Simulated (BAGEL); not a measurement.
**B3LYP/def2-SVP (density fitting with cc-pvqz-jkfit) run of C3H3BN2 (SMILES CB(C#N)C#N)**

Aim: the energy change on altering one bond length of C3H3BN2 at B3LYP/def2-SVP (density fitting with cc-pvqz-jkfit), from 2 runs. 

Program for the calculation: BAGEL 1.2.2.

3 further runs of the same task are left out: 2 that didn't finish, 1 set aside as unsound or not needed.

## (1) The structure to begin with

The species is C3H3BN2 (9 atoms), meant as a singlet with charge 0. As SMILES, `CB(C#N)C#N`. The shape is that of a PBE0-D4/def2-TZVP optimisation.

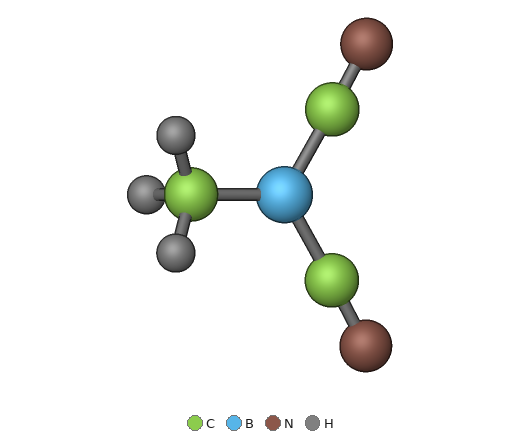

The structure, seen from a chosen angle (carbon green, boron blue, nitrogen brown, hydrogen grey).

## (2) The energy at B3LYP/def2-SVP (density fitting with cc-pvqz-jkfit)

job.json reads:

```json
{ "bagel": [

{
  "title": "molecule",
  "basis": "svp",
  "df_basis": "cc-pvqz-jkfit",
  "angstrom": "true",
  "geometry": [
    { "atom": "C", "xyz": [      -0.394000,      -0.580900,       0.985200 ] },
    { "atom": "B", "xyz": [       0.161500,       0.158400,      -0.251000 ] },
    { "atom": "C", "xyz": [       0.828000,      -0.599000,      -1.404100 ] },
    { "atom": "N", "xyz": [       1.327400,      -1.198500,      -2.252300 ] },
    { "atom": "C", "xyz": [       0.022200,       1.676300,      -0.406500 ] },
    { "atom": "N", "xyz": [      -0.094800,       2.819700,      -0.490600 ] },
    { "atom": "H", "xyz": [      -1.433900,      -0.843700,       0.730200 ] },
    { "atom": "H", "xyz": [       0.116700,      -1.521300,       1.194100 ] },
    { "atom": "H", "xyz": [      -0.444700,       0.042800,       1.878000 ] }
  ]
},

{ "title": "ks", "xc_func": "b3lyp", "charge": 0 },

{ "title": "print", "file": "orbitals.molden", "orbitals": "true" }

]}
```

Run with:

```bash
BAGEL_NUM_THREADS=1 BAGEL job.json > job.out
```

The program printed:

```text
* using 1 threads per process

  ===============================================================
  ===============================================================

  *** Geometry ***

  { "atom" : "C", "xyz" : [     -0.744552,     -1.097742,      1.861758 ] },
  { "atom" : "B", "xyz" : [      0.305191,      0.299333,     -0.474321 ] },
  { "atom" : "C", "xyz" : [      1.564693,     -1.131946,     -2.653364 ] },
  { "atom" : "N", "xyz" : [      2.508422,     -2.264837,     -4.256230 ] },
  { "atom" : "C", "xyz" : [      0.041952,      3.167748,     -0.768174 ] },
  { "atom" : "N", "xyz" : [     -0.179146,      5.328461,     -0.927100 ] },
  { "atom" : "H", "xyz" : [     -2.709678,     -1.594362,      1.379878 ] },
  { "atom" : "H", "xyz" : [      0.220531,     -2.874840,      2.256522 ] },
  { "atom" : "H", "xyz" : [     -0.840361,      0.080880,      3.548906 ] },

  Number of auxiliary basis functions:      789

  Since a DF basis is specified, we compute 2- and 3-index integrals:
    o Being stored without compression. Storage requirement is 0.062 GB

  Number of basis functions:       99
  Number of electrons      :       40

    * METHOD: MOLECULE                             0.50

  *** Kohn-Sham DFT ***

    * Removing 17396 points whose weight is below 1.00e-10
    * Grid points: 116758

  === Nuclear Repulsion ===
   159.2929053776

       - DIIS with orbital gradients will be used.

  === KS iteration (b3lyp / svp) ===
      0       -212.98955648          0.12050627           0.59
      1       -177.81119854          0.13850546           0.42
      2       -216.88271526          0.11562724           0.42
      3       -238.61331223          0.12255595           0.51
      4       -248.80327244          0.04886571           0.40
      5       -249.15165874          0.04235486           0.41
      6       -249.93291923          0.02219914           0.42
      7       -250.06426087          0.01826070           0.40
      8       -250.19716014          0.01235845           0.40
      9       -250.27266825          0.00266001           0.42
     10       -250.27671987          0.00059903           0.41
     11       -250.27607818          0.00124887           0.40
     12       -250.27688504          0.00029225           0.40
     13       -250.27693313          0.00006111           0.41
     14       -250.27693519          0.00000932           0.40
     15       -250.27693523          0.00000698           0.40
     16       -250.27693525          0.00000128           0.40
     17       -250.27693525          0.00000052           0.39
     18       -250.27693525          0.00000047           0.38
     19       -250.27693526          0.00000017           0.39
     20       -250.27693526          0.00000009           0.40
     21       -250.27693526          0.00000002           0.39
     22       -250.27693526          0.00000001           0.40
    * SCF iteration converged.

    * Permanent dipole moment:
           (    0.514460,     0.660040,    -1.088181) a.u.

    * METHOD: KS                                  10.13

    * METHOD: PRINT                                0.01

  ===============================================================
```

Wall time 11 s (1 thread of Intel Xeon 6975P-C (Granite Rapids), shared host); peak memory 0.54 GiB.

## (3) The distorted shape, same level

input.json reads:

```json
{ "bagel": [

{
  "title": "molecule",
  "basis": "svp",
  "df_basis": "cc-pvqz-jkfit",
  "angstrom": "true",
  "geometry": [
    { "atom": "C", "xyz": [   -0.649357,   -0.110688,    0.880747 ] },
    { "atom": "B", "xyz": [   -0.093857,    0.628612,   -0.355453 ] },
    { "atom": "C", "xyz": [    0.572643,   -0.128788,   -1.508553 ] },
    { "atom": "N", "xyz": [    1.072043,   -0.728288,   -2.356753 ] },
    { "atom": "C", "xyz": [   -0.233157,    2.146512,   -0.510953 ] },
    { "atom": "N", "xyz": [   -0.350157,    3.289912,   -0.595053 ] },
    { "atom": "H", "xyz": [   -1.689257,   -0.373488,    0.625747 ] },
    { "atom": "H", "xyz": [    0.116700,   -1.521300,    1.194100 ] },
    { "atom": "H", "xyz": [   -0.700057,    0.513012,    1.773547 ] }
  ]
},
{
  "title": "ks",
  "xc_func": "b3lyp"
},
{
  "title": "print",
  "file": "orbitals.molden",
  "orbitals": "true"
}

]}
```

Run with:

```bash
BAGEL_NUM_THREADS=1 BAGEL input.json > input.out
```

The program printed:

```text
* using 1 threads per process

  ===============================================================
  ===============================================================

  *** Geometry ***

  { "atom" : "C", "xyz" : [     -1.227107,     -0.209170,      1.664371 ] },
  { "atom" : "B", "xyz" : [     -0.177364,      1.187905,     -0.671709 ] },
  { "atom" : "C", "xyz" : [      1.082138,     -0.243374,     -2.850752 ] },
  { "atom" : "N", "xyz" : [      2.025868,     -1.376265,     -4.453618 ] },
  { "atom" : "C", "xyz" : [     -0.440603,      4.056320,     -0.965561 ] },
  { "atom" : "N", "xyz" : [     -0.661701,      6.217033,     -1.124487 ] },
  { "atom" : "H", "xyz" : [     -3.192233,     -0.705790,      1.182490 ] },
  { "atom" : "H", "xyz" : [      0.220531,     -2.874840,      2.256522 ] },
  { "atom" : "H", "xyz" : [     -1.322916,      0.969452,      3.351518 ] },

  Number of auxiliary basis functions:      789

  Since a DF basis is specified, we compute 2- and 3-index integrals:
    o Being stored without compression. Storage requirement is 0.062 GB

  Number of basis functions:       99
  Number of electrons      :       40

    * METHOD: MOLECULE                             0.50

  *** Kohn-Sham DFT ***

    * Removing 16838 points whose weight is below 1.00e-10
    * Grid points: 117316

  === Nuclear Repulsion ===
   157.7106415894

       - DIIS with orbital gradients will be used.

  === KS iteration (b3lyp / svp) ===
      0       -212.72508442          0.12103458           0.58
      1       -178.74767761          0.13875492           0.41
      2       -201.39676405          0.12888442           0.40
      3       -198.69559132          0.18435193           0.50
      4       -240.98616978          0.08046465           0.39
      5       -242.59624316          0.08893962           0.45
      6       -249.72458659          0.02760779           0.39
      7       -246.91841120          0.05988983           0.40
      8       -250.11527807          0.01224266           0.39
      9       -250.13497438          0.01094263           0.39
     10       -250.20307177          0.00098576           0.40
     11       -250.20360938          0.00029914           0.39
     12       -250.20366289          0.00010180           0.40
     13       -250.20366736          0.00005476           0.40
     14       -250.20366892          0.00001424           0.40
     15       -250.20366903          0.00000383           0.39
     16       -250.20366903          0.00000149           0.39
     17       -250.20366904          0.00000130           0.39
     18       -250.20366904          0.00000028           0.40
     19       -250.20366904          0.00000010           0.40
     20       -250.20366904          0.00000011           0.40
     21       -250.20366904          0.00000004           0.40
     22       -250.20366904          0.00000001           0.39
    * SCF iteration converged.

    * Permanent dipole moment:
           (    0.556222,     0.563272,    -1.065457) a.u.

    * METHOD: KS                                  10.01

    * METHOD: PRINT                                0.01

  ===============================================================
```

Run time: 11 s. Hardware: 1 thread of Intel Xeon 6975P-C (Granite Rapids), shared host; peak memory 0.55 GiB.

## (4) What came out

At B3LYP/def2-SVP (density fitting with cc-pvqz-jkfit):

| quantity | value |
| --- | --- |
| first shape: total energy | -250.27694 Eh |
| first shape: dipole moment | 3.49 D |
| first shape: HOMO energy | -9.83 eV |
| first shape: LUMO energy | -3.78 eV |
| first shape: HOMO–LUMO gap | 6.05 eV |
| distorted shape: total energy | -250.20367 Eh |
| distorted shape: dipole moment | 3.37 D |
| distorted shape: HOMO energy | -9.63 eV |
| distorted shape: LUMO energy | -3.88 eV |
| distorted shape: HOMO–LUMO gap | 5.75 eV |
| energy change with the C1–H8 bond stretched from 1.090 to 1.635 Å | 1.994 eV |

In words: With the C1–H8 bond stretched from 1.090 to 1.635 Å the energy rises by 1.99 eV (192 kJ/mol). The first shape isn't relaxed at this level, so the change isn't measured from a minimum.
